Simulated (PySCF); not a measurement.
# NMR shielding calculation of C₄H₉ClOSi

- system: C₄H₉ClOSi
- method: GIAO BP86/pcSseg-1 NMR shielding, non-relativistic, gas phase (PySCF 2.14.0)

The geometry comes from this level: GFN2-xTB. It belongs to a series of runs on one base structure; here: BP86/pcSseg-1; level_shift 0.2; aux def2-universal-jkfit. Figures and captions count atoms from 1; the log counts them from 0 in places.

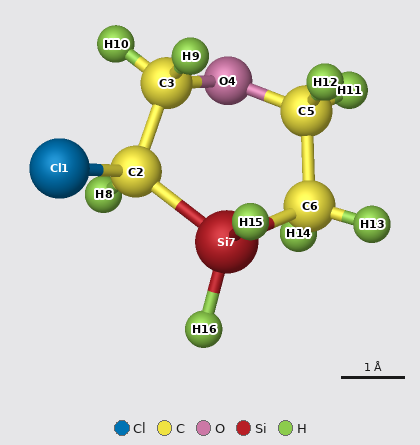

The input geometry (ball-and-stick view, seen at a tilt; atoms are numbered from 1 in the order of the input). Bond lengths as drawn: C–C 1.53 Å, C–Cl 1.79 Å, C–H 1.09 to 1.10 Å, C–O 1.40 to 1.41 Å, C–Si 1.90 to 1.91 Å and H–Si 1.46 to 1.47 Å.

Summary:

| quantity | value |
| --- | --- |
| outcome | converged |
| total energy | −982.768827 hartree |
| HOMO | −6.21 eV |
| LUMO | −0.59 eV |
| dipole moment | 2.16 D |
| isotropic shielding, Cl | 829.1 ppm |
| isotropic shielding, C | 99.8 to 166.6 ppm |
| isotropic shielding, O | 254.3 ppm |
| isotropic shielding, Si | 375.4 ppm |
| isotropic shielding, H | 27.0 to 31.0 ppm |
| hardware | 1 CPU thread, shared host |
| wall time | 29 s |
| peak memory | 0.64 GiB |

Settings chosen away from the usual ones: BP86/pcSseg-1; level_shift 0.2; aux def2-universal-jkfit.

Input:
```
{"job": {"kind": "nmr", "xc": "BP86", "basis": "pcSseg-1", "pop": false, "scf": {"level_shift": 0.2, "aux": "def2-universal-jkfit"}}, "charge": 0, "multiplicity": 1}
Cl    -3.065147    -0.214559     0.464120
C     -1.476222     0.147230    -0.268164
C     -0.784880     1.225888     0.563795
O      0.485903     1.548557     0.059622
C      1.478235     0.572880     0.287543
C      1.328801    -0.668879    -0.596266
Si    -0.395919    -1.431172    -0.341791
H     -1.689171     0.547545    -1.260783
H     -0.710100     0.889065     1.609210
H     -1.356794     2.158728     0.539660
H      2.422554     1.082179     0.074497
H      1.473540     0.278503     1.348168
H      2.128524    -1.368434    -0.359093
H      1.461128    -0.367398    -1.635903
H     -0.485619    -2.109006     0.954071
H     -0.822432    -2.282182    -1.450096
```

The first line tells a small driver script what to run in PySCF; the rest is the geometry in Å.

Launched with:
```bash
OMP_NUM_THREADS=1 python <driver script> task.json out
```

What the program printed:
```
final grid: 128064 points
cycle   1  E = -982.6739825840  dE =  6.164e-01  |g| = 6.759e-01  |ddm| = 3.547e+00
cycle   2  E = -982.6295855230  dE =  4.440e-02  |g| = 8.999e-01  |ddm| = 1.296e+00
cycle   3  E = -982.7621180468  dE = -1.325e-01  |g| = 1.669e-01  |ddm| = 4.621e-01
cycle   4  E = -982.7685209246  dE = -6.403e-03  |g| = 3.777e-02  |ddm| = 1.832e-01
cycle   5  E = -982.7688061801  dE = -2.853e-04  |g| = 8.238e-03  |ddm| = 5.426e-02
cycle   6  E = -982.7688238652  dE = -1.769e-05  |g| = 3.943e-03  |ddm| = 1.596e-02
cycle   7  E = -982.7688269765  dE = -3.111e-06  |g| = 1.471e-03  |ddm| = 4.567e-03
cycle   8  E = -982.7688274314  dE = -4.549e-07  |g| = 5.053e-04  |ddm| = 1.648e-03
cycle   9  E = -982.7688274686  dE = -3.716e-08  |g| = 8.406e-05  |ddm| = 6.352e-04
cycle  10  E = -982.7688274733  dE = -4.693e-09  |g| = 2.615e-05  |ddm| = 2.582e-04
cycle  11  E = -982.7688274741  dE = -8.226e-10  |g| = 1.224e-05  |ddm| = 1.169e-04
level shift removed, Fock matrix diagonalised once more
converged SCF energy = -982.7688274741

GIAO shielding tensors (ppm)
atom      isotropic    diamagn.    paramagn.     s11        s22        s33       span
  0 Cl     829.104    1145.836    -316.732    683.563    730.743   1073.008    389.445
  1 C      138.501     251.954    -113.454    110.111    128.646    176.746     66.635
  2 C       99.849     245.223    -145.374     65.595     80.638    153.314     87.719
  3 O      254.315     396.133    -141.818    216.553    272.085    274.308     57.754
  4 C      107.466     245.599    -138.133     76.253     88.631    157.513     81.260
  5 C      166.565     253.342     -86.778    146.237    170.939    182.519     36.282
  6 Si     375.357     880.600    -505.243    338.073    385.840    402.159     64.086
  7 H       28.338      30.805      -2.467     23.354     28.875     32.785      9.431
  8 H       28.254      30.195      -1.942     24.025     29.708     31.028      7.003
  9 H       27.030      29.022      -1.992     22.169     28.173     30.748      8.579
 10 H       27.100      28.773      -1.673     22.013     26.765     32.522     10.509
 11 H       28.141      30.364      -2.223     23.605     27.927     32.893      9.289
 12 H       30.994      29.886       1.108     26.877     27.902     38.204     11.327
 13 H       30.474      30.988      -0.514     27.029     28.282     36.110      9.080
 14 H       27.594      28.948      -1.354     24.521     26.530     31.731      7.210
 15 H       27.243      28.751      -1.508     23.938     25.120     32.671      8.733
```

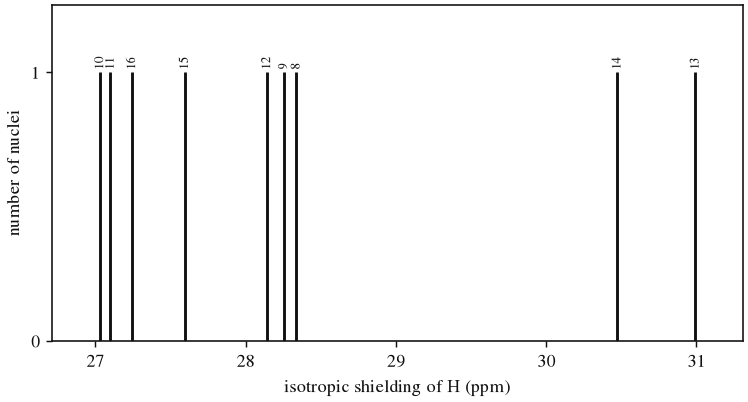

Isotropic shieldings of the hydrogen nuclei in this fixed geometry, labelled by atom number; shielding grows to the right, so chemical shift grows to the left. The least shielded is H10 (27.0 ppm), the most shielded H13 (31.0 ppm).

Hardware: one thread of Arm Neoverse V1. The machine was shared with other jobs.
